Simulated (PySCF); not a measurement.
F$_{2}$H$_{3}$OSi$_{2}$ (doublet)

```xyz
8

Si   -1.4912   -0.5391    0.8988
Si    1.3177    0.2618   -0.4655
F    -2.4441   -1.4841    0.0013
F    -2.3984    0.7195    1.3464
O    -0.2688    0.0024   -0.0282
H     1.4413    0.0424   -1.9320
H     1.6924    1.6610   -0.1193
H     2.1971   -0.6922    0.2705
```

Geometry: PBE0-D3(BJ)/def2-SVP.

Level of theory: PySCF 2.14.0, density-fitted response routines, UKS B3LYP, IGLO-III on F O Si, pcH-1 on H, non-relativistic, mean-field spin-orbit, GIAO.

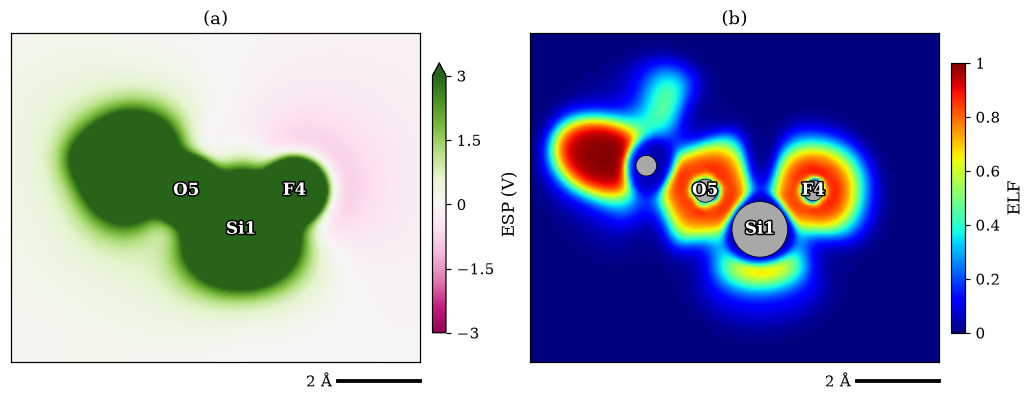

Figure 1. (a) molecular electrostatic potential; (b) ELF on the plane of atoms F4, Si1 and O5. Grey discs cover the atomic cores in the ELF map.

**What does the map show?**

- The section cuts through Si, F and O sites.
- Si–F (1.61 Å): the ELF peaks at about 0.85 in the valence shell of F, 0.5 Å from its nucleus, and is about 0.50 at the midpoint.
- Si–O (1.63 Å): the ELF peaks at about 0.85 between the atoms: a polar covalent bond.
- The ELF also peaks beside O5 and F4, away from the bonds: non-bonding electrons, paired or unpaired.
- In this plane, outside the dense part of the molecule, the potential is most negative (−0.8 V) near F4.

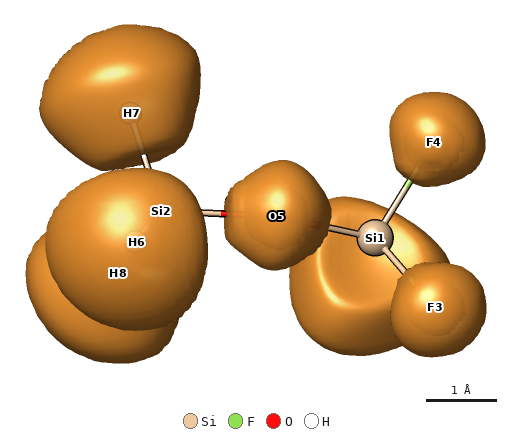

Figure 2. Isosurface of the electron localisation function at 0.8 (orange), seen at a tilt. Core shells and regions of very low density are left out.

**Identify the bonds, lone pairs and shells in this picture.**

The ELF exceeds this value in three regions around hydrogen nuclei, one lobe on Si, pointing away from the bonds (non-bonding electrons), two regions wrapped around F (its lone pairs, merged into a ring or cap) and one region wrapped around O (its lone pairs, merged into a ring or cap).

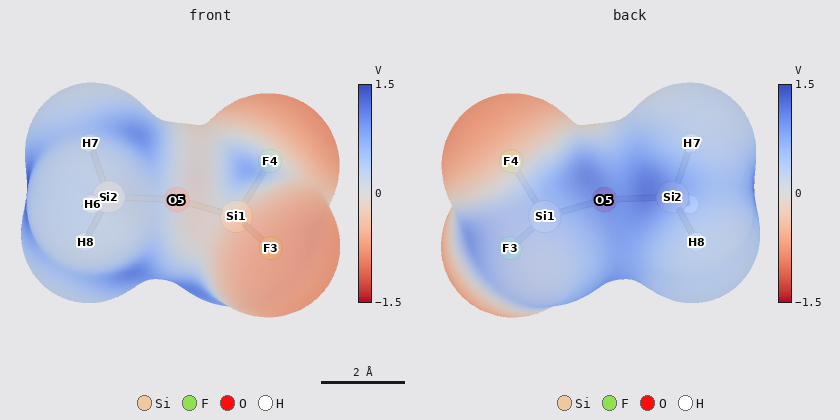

Figure 3. The electrostatic potential painted on the density surface at 0.001 e/bohr³, seen from the front and from behind; red is negative and blue positive.

**Where is the surface potential most negative and most positive?**

The most negative region (about −0.7 V, or −16 kcal/mol for a unit charge) lies over F3 and F4, the most positive (about +1.4 V, or +32 kcal/mol for a unit charge) over Si2.

The PySCF run behind this (8 atoms in its input) took 36 s of wall time on one thread of Arm Neoverse V2, with a peak memory of 0.74 GiB. The host was shared, so the time is rough.
